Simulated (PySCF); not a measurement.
Run report: H2S, geometry relaxation

- system: H2S
- method: RKS PBE0-D4/def2-TZVP, density fitting (PySCF 2.14.0)

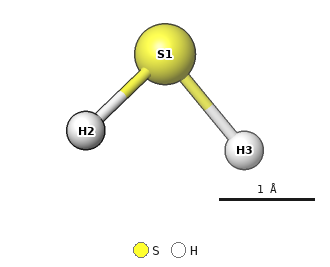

The input geometry (ball-and-stick view, seen at a tilt; atoms are numbered from 1 in the order of the input).

### Input
```python
import json, numpy as np
from pyscf import gto, scf, dft, mp, cc
EV, BOHR = 27.211386245988, 0.529177210903
mol = gto.M(atom="""
S 1.396014 -0.859220 0.734297
H 0.672182 -1.311015 -0.302517
H 0.524750 -1.351106 1.628000
""", basis="def2-tzvp", charge=0, spin=0, max_memory=7225, verbose=0)
def mean_field(mol, dm=None):
    mf = dft.RKS(mol, xc="pbe0").density_fit()
    mf.conv_tol = 1e-9; mf.grids.level = 4
    mf.kernel(dm0=dm)
    if not mf.converged: mf = mf.newton().run(mf.mo_coeff, mf.mo_occ)
    assert mf.converged
    return mf
def d4(mol):
    from pyscf.dispersion.dftd4 import DFTD4Dispersion
    real = gto.M(atom=[(mol.atom_pure_symbol(i), mol.atom_coord(i)) for i in range(3)], unit='B', charge=mol.charge, spin=None, basis='def2-svp', verbose=0)
    r = DFTD4Dispersion(real, xc="pbe0", atm=True).get_dispersion(grad=True); return r["energy"], r["gradient"]
def energy_and_gradient(mol, dm=None):
    mf = mean_field(mol, dm); e, g = d4(mol)
    return mf, (mf.e_tot + e) * EV, (mf.nuc_grad_method().kernel()[:3] + g) * EV / BOHR
out = {}
# rational-function steps on a BFGS-updated Hessian; the first Hessian (eV/A^2) comes from GFN2-xTB
H = np.load("h0.npy"); x = mol.atom_coords(unit="A").ravel(); dm = old = None; trust = 0.2; steps = []
for it in range(90):
    mol.set_geom_(x.reshape(-1, 3), unit="A"); mf, e, g = energy_and_gradient(mol, dm); g = g.ravel(); dm = mf.make_rdm1()
    print(f"relax step {it + 1}: E = {e:.6f} eV, largest force component {abs(g).max():.4f} eV/A", flush=True); steps.append([e, x.reshape(-1, 3).tolist(), (-g).reshape(-1, 3).tolist()])
    if abs(g).max() < 0.008: out['converged'] = True; break
    if old is not None:
        s, z = x - old[0], g - old[1]
        if s @ z > 1e-8: H = H + np.outer(z, z) / (s @ z) - np.outer(H @ s, H @ s) / (s @ H @ s)
        trust = max(0.03, trust / 2) if e > old[2] + 1e-4 else min(0.35, trust * 1.3)
    w, V = np.linalg.eigh(H); w = np.maximum(abs(w), 0.08); f = V.T @ g; M = np.diag(np.append(w, 0.0)); M[-1, :-1] = M[:-1, -1] = f
    dx = V @ (-f / (w - np.linalg.eigvalsh(M)[0])); big = np.linalg.norm(dx.reshape(-1, 3), axis=1).max(); dx *= min(1, trust / big)
    old = (x, g, e); x = x + dx
out.update(energy=e, forces=steps[-1][2], positions=steps[-1][1], steps=steps)
out['s2'] = mf.spin_square()[0]; out['nelec'] = mol.nelec
print(f"Total energy {out['energy']:.6f} eV, <S^2> {out['s2']:.4f}")
json.dump(out, open("out.json", "w"), default=float)
```

Machine: 4 threads of Arm Neoverse N1, 23 GiB of memory available, shared host.

Run as:
```bash
OMP_NUM_THREADS=4 python run.py
```

### What the program printed
```
relax step 1: E = -10864.463224 eV, largest force component 0.0308 eV/A
relax step 2: E = -10864.463249 eV, largest force component 0.0100 eV/A
relax step 3: E = -10864.463252 eV, largest force component 0.0001 eV/A
```

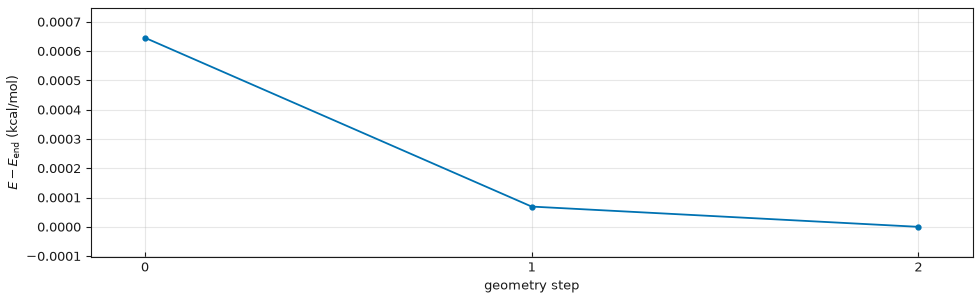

Progress of the relaxation, step by step (the first geometry is step 0 here and step 1 in the log). The atoms keep their places after the best rigid fit (all moves are under 0.005 Å). After 2 geometry steps the energy has fallen by next to nothing (0.0 kcal/mol). The largest force component goes from 0.031 to 0.00012 eV/Å.

```
Total energy -10864.463252 eV, <S^2> 0.0000
```

### Trajectory as extended XYZ (Å, eV, eV/Å), 3 frames, from step=1 to step=3
```
3
Properties=species:S:1:pos:R:3:forces:R:3 step=1 energy=-10864.46322
S     1.3960   -0.8592    0.7343   -0.0207  -0.0129  -0.0256
H     0.6722   -1.3110   -0.3025    0.0188   0.0118   0.0308
H     0.5248   -1.3511    1.6280    0.0020   0.0010  -0.0053
3
Properties=species:S:1:pos:R:3:forces:R:3 step=2 energy=-10864.46325
S     1.3959   -0.8594    0.7337    0.0077   0.0048   0.0087
H     0.6725   -1.3108   -0.3012   -0.0068  -0.0042  -0.0100
H     0.5248   -1.3511    1.6272   -0.0010  -0.0005   0.0012
3
Properties=species:S:1:pos:R:3:forces:R:3 step=3 energy=-10864.46325
S     1.3961   -0.8594    0.7338   -0.0001  -0.0001   0.0000
H     0.6724   -1.3109   -0.3015    0.0001   0.0000   0.0000
H     0.5248   -1.3511    1.6274    0.0001   0.0000   0.0000
```

### Results in brief

```csv
quantity,value
outcome,converged
total energy,−10864.4633 eV
largest force (length of the vector) at the end,under 0.001 eV/Å
wall time,3.4 s (CPU time 8.4 s)
peak memory,0.47 GiB
```
